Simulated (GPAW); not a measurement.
# Eigenchannels: ethenedithiol between two Pd chains

The transmission of ethenedithiol between two Pd chains is taken apart here into eigenchannels, independent ways through the junction (PBE in GPAW, DZP basis). They are numbered by size at each energy, so that one number can stand for different waves at different energies. Both spins are treated alike.

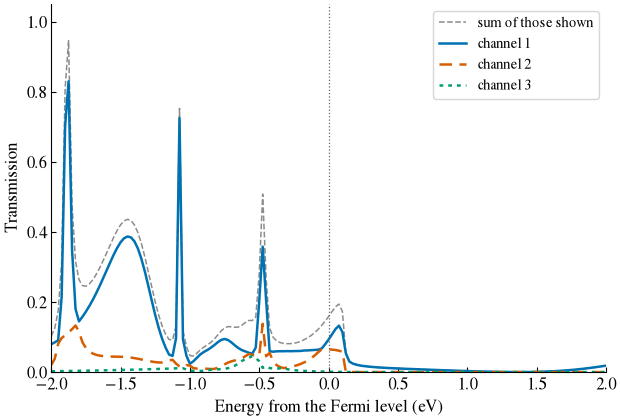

At the Fermi level channel 1, channel 2 and channel 3 pass 0.09, 0.06 and 0.00 of an electron wave for each spin. The leads are straight, evenly spaced chains, which a free chain of such atoms needn't be. Between the leads the chain isn't straight: an atom stands 0.8 Å off the axis.

Values given without a source come from calculations.

Cost of the run (GPAW, transmission, PBE, LCAO, HPd8CS, 22 atoms, k-mesh 1×1×2, basis dzp, transverse mesh 1×1): 6 min of wall time on 1 thread of Arm Neoverse V1, shared host.
